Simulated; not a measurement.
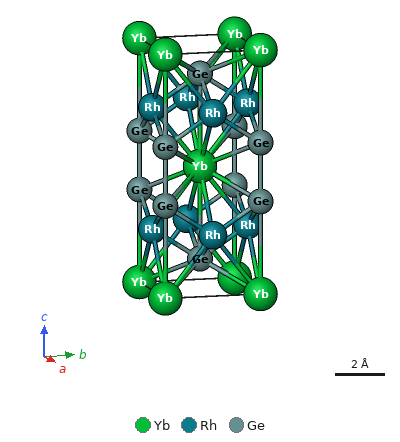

**Figure 1.** The input geometry (ball-and-stick view of the cell 2 times as large as that of the calculation, set on its symmetry axes, seen slightly off an axis). An atom can appear more than once, as a periodic image.

# Single-point calculation of YbGe₂Rh₂ (part 1 of 2)

The run: single-point calculation of YbGe₂Rh₂ (I4/mmm, 5 atoms in the cell). Method and program: DFT, PBE, plane waves, PAW, spin-orbit coupling.

The structure was built on a prototype by a generator; it need not be a known phase. The run did not end well.

The input
```yaml
crystal:
  lattice:
    - [-2.0224730229, 2.0224730229, 5.0750267881]
    - [2.0224730229, -2.0224730229, 5.0750267881]
    - [2.0224730229, 2.0224730229, -5.0750267881]
  atoms:
    - { symbol: Yb, position: [0.0, 0.0, 0.0] }
    - { symbol: Rh, position: [0.75, 0.25, 0.5] }
    - { symbol: Rh, position: [0.25, 0.75, 0.5] }
    - { symbol: Ge, position: [0.3793586153, 0.3793586153, 0.0] }
    - { symbol: Ge, position: [0.6206413847, 0.6206413847, 0.0] }
basis:
  ecutwfc: "600 eV"
  ecutrho_ratio: 4
kpoints:
  mp_grid: { grid: [10, 10, 10] }
hamiltonian:
  xc: pbe
scf:
  occupations: { method: gaussian, width: 0.05 }
output:
  forces: true
  stress: true
  write_density: true
  write_potential: true
  elf: true
  volumetric_format: npy
magnetization:
  noncollinear: true
  spin_orbit: true
```

Run on 8 threads of Arm Neoverse V1, 24 GiB of memory available, shared host.

Launch command:
```bash
dft run input.yaml --threads 8 --pin off --max-ram 15360MiB --backend cpu --events-out ev --progress --plain --runs-dir out
```

Log
```
Engine: dft, aarch64-unknown-linux-gnu
Pseudopotentials: kind: paw_fr
Pseudopotential: Yb, paw_fr, valence charge 24, recommended cutoff 420 eV (normal), Yb.paw#standard-fr
Pseudopotential: Rh, paw_fr, valence charge 17, recommended cutoff 420 eV (normal), Rh.paw#standard-fr
Pseudopotential: Ge, paw_fr, valence charge 14, recommended cutoff 420 eV (normal), Ge.paw#standard-fr
Functional definition: PBE
  parameter kappa = 0.804
  parameter beta = 0.06672455060314922
  exchange = pbe_x(kappa = kappa, mu = beta*pi^2/3)
  correlation = pbe_c(beta = beta)
non-collinear run that drives no moment, with spin-orbit: no starting moment large enough to seed its density (crystal.atoms[].spin), no starting occupations that ask for one, no magnetisation constraint and no magnetic field, so the semilocal B_xc is pinned to zero
Crystal: 5 atoms, lattice volume = 83.036 Å³
Basis set: ecut = 600 eV, 2785 PW (Γ), exchange–correlation on 96×96×96 points (8 copies of the dense FFT grid, shifted against one another)
Bands: 104, of which v1, the nominal top of the filled ones, is band 86 counted from 1 (85 counted from 0)
Symmetry: 16 space group operations + 16 with time reversal
Magnetic group: BNS 139.532 (UNI 1192), of the structure as read, at distance tolerance 4.4e-5 Å
k-points: 102 of 1000
Projection manifold: j_resolved (fully-relativistic pseudo-atomic orbitals)
Non-local potential: Yb, projectors of the file, l = 0: 3, l = 1: 4, l = 2: 4, l = 3: 6
Non-local potential: Rh, projectors of the file, l = 0: 3, l = 1: 4, l = 2: 4, l = 3: 2
Non-local potential: Ge, projectors of the file, l = 0: 2, l = 1: 4, l = 2: 6, l = 3: 2
PAW form: soft (Blöchl's): semilocal exchange-correlation on the pseudo side does not see the compensation charge
PAW one-centre angular grid: Yb, 590 points (default); XC on 64 Gauss nodes
PAW one-centre angular grid: Rh, 590 points (default); XC on 96 Gauss nodes
PAW one-centre angular grid: Ge, 590 points (default); XC on 64 Gauss nodes
Initial density: superposition of atomic densities (chi_scale 0.1, normalization cell, long waves kept (reshape's long-wave potential 0.01 eV rms))
Initial wavefunctions: pseudopotential atomic-orbital guess
Functional: x = pbe(κ = 0.804, μ = 0.2195149727645171), c = pbe(β = 0.06672455060314922)
SCF iter   1: F=—  HF=-35216.841404 eV  |F-HF|=—  |Δ(HF+E_count)|=         —  Δρ=1.24e-1  dr2=1.41e1  dr2_m=0.00e0 (ungated)  ethr=3.10e-3  |M|=0.00e0 ∫|m|=0.00e0 μB  |m|>n=0.0e0 m-floor=0.0e0 τ_xc=0.0e0  β_m=0.30  ⟨swp⟩=6.1  Hψ=27152  notcnv=0  defer=124
preconditioner: auto → Kerker (q_TF=auto, 2.744 Å⁻¹)  [metal: Δε(μ)=0.003 eV  Ē_g=15.083 eV  σ=0.050 eV  W_gap=0.04  n_scr=32 (ndim 8)  ℏωp=33.6 eV  f_vac=0.000  D(μ)=12.97/eV (n_scr^D=204)]
spin=Noncollinear: Kerker preconditioning applied to the charge; magnetization (m_x, m_y, m_z) channels mix plain (no charge-response kernel on spin).
SCF iter   2: F=—  HF=-35216.060926 eV  |F-HF|=—  |Δ(HF+E_count)|=   7.80e-1  Δρ=9.21e-2  dr2=7.12e0  dr2_m=0.00e0 (ungated)  ethr=3.10e-3  |M|=0.00e0 ∫|m|=0.00e0 μB  |m|>n=0.0e0 m-floor=0.0e0 τ_xc=0.0e0  β_m=0.28  ⟨swp⟩=3.2  Hψ=11706  notcnv=0  defer=1232
SCF iter   3: F=—  HF=-35215.272933 eV  |F-HF|=—  |Δ(HF+E_count)|=   7.88e-1  Δρ=1.93e-1  dr2=3.31e1  dr2_m=0.00e0 (ungated)  ethr=3.10e-3  |M|=0.00e0 ∫|m|=0.00e0 μB  |m|>n=0.0e0 m-floor=0.0e0 τ_xc=0.0e0  β_m=0.19  ⟨swp⟩=5.1  Hψ=11169  notcnv=0  defer=1376  recentre
SCF iter   4: F=—  HF=-35214.966528 eV  |F-HF|=—  |Δ(HF+E_count)|=   3.06e-1  Δρ=6.67e-2  dr2=2.84e0  dr2_m=0.00e0 (ungated)  ethr=3.10e-3  |M|=0.00e0 ∫|m|=0.00e0 μB  |m|>n=0.0e0 m-floor=0.0e0 τ_xc=0.0e0  β_m=0.38  ⟨swp⟩=3.2  Hψ=9717  notcnv=0  defer=1046
SCF iter   5: F=—  HF=-35214.439047 eV  |F-HF|=—  |Δ(HF+E_count)|=   5.27e-1  Δρ=1.31e-2  dr2=1.66e-1  dr2_m=0.00e0 (ungated)  ethr=3.10e-3  |M|=0.00e0 ∫|m|=0.00e0 μB  |m|>n=0.0e0 m-floor=0.0e0 τ_xc=0.0e0  β_m=0.69  ⟨swp⟩=3.0  Hψ=7519  notcnv=0  defer=1282
SCF iter   6: F=—  HF=-35214.491736 eV  |F-HF|=—  |Δ(HF+E_count)|=   5.27e-2  Δρ=2.36e-2  dr2=4.16e-1  dr2_m=0.00e0 (ungated)  ethr=1.93e-4  |M|=0.00e0 ∫|m|=0.00e0 μB  |m|>n=0.0e0 m-floor=0.0e0 τ_xc=0.0e0  β_m=0.69  ⟨swp⟩=3.0  Hψ=11003  notcnv=0  defer=1256
SCF iter   7: F=—  HF=-35214.456310 eV  |F-HF|=—  |Δ(HF+E_count)|=   3.54e-2  Δρ=1.52e-2  dr2=1.88e-1  dr2_m=0.00e0 (ungated)  ethr=1.93e-4  |M|=0.00e0 ∫|m|=0.00e0 μB  |m|>n=0.0e0 m-floor=0.0e0 τ_xc=0.0e0  β_m=0.85  ⟨swp⟩=2.8  Hψ=5287  notcnv=0  defer=1256
SCF iter   8: F=—  HF=-35214.445673 eV  |F-HF|=—  |Δ(HF+E_count)|=   1.06e-2  Δρ=2.00e-3  dr2=1.67e-3  dr2_m=0.00e0 (ungated)  ethr=1.93e-4  |M|=0.00e0 ∫|m|=0.00e0 μB  |m|>n=0.0e0 m-floor=0.0e0 τ_xc=0.0e0  β_m=0.92  ⟨swp⟩=2.0  Hψ=6389  notcnv=0  defer=1256
SCF iter   9: F=—  HF=-35214.446530 eV  |F-HF|=—  |Δ(HF+E_count)|=   8.57e-4  Δρ=5.14e-3  dr2=2.20e-2  dr2_m=0.00e0 (ungated)  ethr=1.95e-6  |M|=0.00e0 ∫|m|=0.00e0 μB  |m|>n=0.0e0 m-floor=0.0e0 τ_xc=0.0e0  β_m=0.92  ⟨swp⟩=2.9  Hψ=10751  notcnv=0  defer=1256
SCF iter  10: F=—  HF=-35214.445799 eV  |F-HF|=—  |Δ(HF+E_count)|=   7.31e-4  Δρ=3.28e-3  dr2=9.29e-3  dr2_m=0.00e0 (ungated)  ethr=1.95e-6  |M|=0.00e0 ∫|m|=0.00e0 μB  |m|>n=0.0e0 m-floor=0.0e0 τ_xc=0.0e0  β_m=0.76  ⟨swp⟩=2.0  Hψ=6799  notcnv=0  defer=1256
SCF iter  11: F=—  HF=-35214.445335 eV  |F-HF|=—  |Δ(HF+E_count)|=   4.65e-4  Δρ=1.07e-3  dr2=8.22e-4  dr2_m=0.00e0 (ungated)  ethr=1.95e-6  |M|=0.00e0 ∫|m|=0.00e0 μB  |m|>n=0.0e0 m-floor=0.0e0 τ_xc=0.0e0  β_m=0.88  ⟨swp⟩=2.1  Hψ=8812  notcnv=0  defer=1256
SCF iter  12: F=—  HF=-35214.445250 eV  |F-HF|=—  |Δ(HF+E_count)|=   8.51e-5  Δρ=4.55e-4  dr2=8.46e-5  dr2_m=0.00e0 (ungated)  ethr=9.56e-7  |M|=0.00e0 ∫|m|=0.00e0 μB  |m|>n=0.0e0 m-floor=0.0e0 τ_xc=0.0e0  β_m=0.67  ⟨swp⟩=2.0  Hψ=8873  notcnv=0  defer=1256
SCF iter  13: F=—  HF=-35214.445203 eV  |F-HF|=—  |Δ(HF+E_count)|=   4.64e-5  Δρ=5.55e-4  dr2=2.26e-4  dr2_m=0.00e0 (ungated)  ethr=9.83e-8  |M|=0.00e0 ∫|m|=0.00e0 μB  |m|>n=0.0e0 m-floor=0.0e0 τ_xc=0.0e0  β_m=0.83  ⟨swp⟩=2.3  Hψ=9131  notcnv=0  defer=1256
SCF iter  14: F=—  HF=-35214.445186 eV  |F-HF|=—  |Δ(HF+E_count)|=   1.68e-5  Δρ=1.12e-4  dr2=1.08e-5  dr2_m=0.00e0 (ungated)  ethr=9.83e-8  |M|=0.00e0 ∫|m|=0.00e0 μB  |m|>n=0.0e0 m-floor=0.0e0 τ_xc=0.0e0  β_m=0.85  ⟨swp⟩=2.0  Hψ=8280  notcnv=0  defer=1256
SCF iter  15: F=—  HF=-35214.445186 eV  |F-HF|=—  |Δ(HF+E_count)|=   1.59e-7  Δρ=1.38e-4  dr2=1.68e-5  dr2_m=0.00e0 (ungated)  ethr=1.26e-8  |M|=0.00e0 ∫|m|=0.00e0 μB  |m|>n=0.0e0 m-floor=0.0e0 τ_xc=0.0e0  β_m=0.55  ⟨swp⟩=2.0  Hψ=7795  notcnv=0  defer=1256
SCF iter  16: F=—  HF=-35214.445186 eV  |F-HF|=—  |Δ(HF+E_count)|=   7.26e-7  Δρ=4.73e-5  dr2=1.99e-6  dr2_m=0.00e0 (ungated)  ethr=1.26e-8  |M|=0.00e0 ∫|m|=0.00e0 μB  |m|>n=0.0e0 m-floor=0.0e0 τ_xc=0.0e0  β_m=0.78  ⟨swp⟩=1.1  Hψ=4680  notcnv=0  defer=1256
SCF iter  17: F=—  HF=-35214.445185 eV  |F-HF|=—  |Δ(HF+E_count)|=   7.15e-8  Δρ=2.08e-5  dr2=3.78e-7  dr2_m=0.00e0 (ungated)  ethr=2.32e-9  |M|=0.00e0 ∫|m|=0.00e0 μB  |m|>n=0.0e0 m-floor=0.0e0 τ_xc=0.0e0  β_m=0.49  ⟨swp⟩=1.4  Hψ=4827  notcnv=0  defer=1256
SCF iter  18: F=-35214.445185 eV  HF=-35214.445185 eV  |F-HF|=4.42e-9  |Δ(HF+E_count)|=   2.42e-8  Δρ=2.13e-6  dr2=2.92e-9  dr2_m=0.00e0 (ungated)  ethr=1.16e-10  |M|=0.00e0 ∫|m|=0.00e0 μB  |m|>n=0.0e0 m-floor=0.0e0 τ_xc=0.0e0  ⟨swp⟩=16.6  Hψ=54041  notcnv=0
SCF 1 converged in 18 iterations: F = -35214.445185 eV  dr2 = 2.92e-9
  greatest PAW one-centre occupation: 1.000 electrons in one spin orbital (limit 2), on the Rh atom at site 2 (counted from 0), in its partial waves of l = 0
```

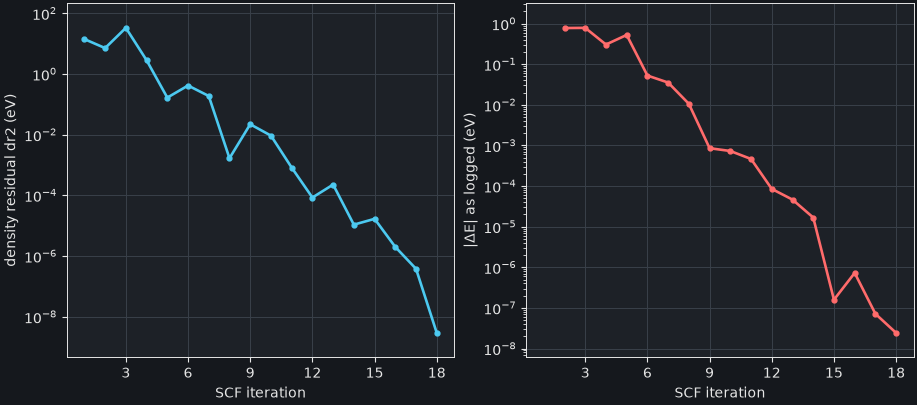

**Figure 2.** Convergence of the self-consistent field: density residual dr2 and size of the energy change against the SCF iteration. The residual falls unevenly and jumps up by a factor of two or more 4 times on the way down. The field converged; the run failed or was cut off later.

```
SCF converged after 18 iterations
Magnetization: |M| = 0.0000 μB,  M = (+0.0000, +0.0000, +0.0000) μB
Absolute magnetization: 0.0000 μB (∫|m|)
  site 0: m = (+0.0000, +0.0000, +0.0000) μB, |m| = 0.0000 μB  (R = 1.28 Å)
  site 1: m = (+0.0000, +0.0000, +0.0000) μB, |m| = 0.0000 μB  (R = 0.99 Å)
  site 2: m = (+0.0000, +0.0000, +0.0000) μB, |m| = 0.0000 μB  (R = 0.99 Å)
  site 3: m = (+0.0000, +0.0000, +0.0000) μB, |m| = 0.0000 μB  (R = 0.99 Å)
  site 4: m = (+0.0000, +0.0000, +0.0000) μB, |m| = 0.0000 μB  (R = 0.99 Å)
Free energy (F): -35214.445185 eV
Harris-Foulkes:  -35214.445185 eV  (|F-HF|=4.42e-9)
Internal energy: -35214.441241 eV  (E = F + TS)
E sigma→0 (E₀):  -35214.443213 eV
Entropy (-TS):   -0.003944 eV (-0.789 meV/atom)
Fermi energy:    17.396177 eV
--- Per-component energies (eV) ---
  E_band       = -243.269219
  E_kinetic    = 1743.441926
  E_local      = -12924.899617  (includes V_loc(G=0)·N_el)
  E_nonlocal   = 2084.705149
  E_hartree    = 5400.066023
  E_xc         = -766.920416
  E_vxc        = -901.476648  (∫ρ·V_xc dr)
  E_paw        = -18582.603338  (= ΣΔE_a)
  E_vpaw       = -1045.170907  (= ΣTr[D̂ρ^β])
  E_aug_tail   = 0.000678  (compensation charges beyond the density's cutoff)
  E_ewald      = -12168.231645
  E_smearing   = -0.003944  (= −TS)
  E_closure    = 0.000000  (closes the sum)
  Σ components = -35214.445185   (vs F -35214.445185, Δ=0.00e0)
--- Forces (eV/Å), atoms counted from 1 ---
  atom   1  Yb     0.00000000     0.00000000     0.00000000
  atom   2  Rh     0.00000000    -0.00000000     0.00000000
  atom   3  Rh     0.00000000    -0.00000000     0.00000000
  atom   4  Ge    -0.00000000    -0.00000000     0.07008585
  atom   5  Ge     0.00000000    -0.00000000    -0.07008585
  max |Σ_I F_I| component: 5.98e-17 eV/Å
--- Stress (GPa, compression-positive) ---
       10.495685       0.000000       0.000000
        0.000000      10.495685       0.000000
       -0.000000      -0.000000      10.399259
  P = ⅓ Tr σ = 10.4635 GPa (104.635 kbar)
--- Band table (eV; the first three rows and the last of 102) ---
```

The run behind this (5 atoms in its input) was stopped at its time limit after 1.8 min of wall time on 8 threads of Arm Neoverse V1. The machine was shared, so the time is rough. The program was a development build.
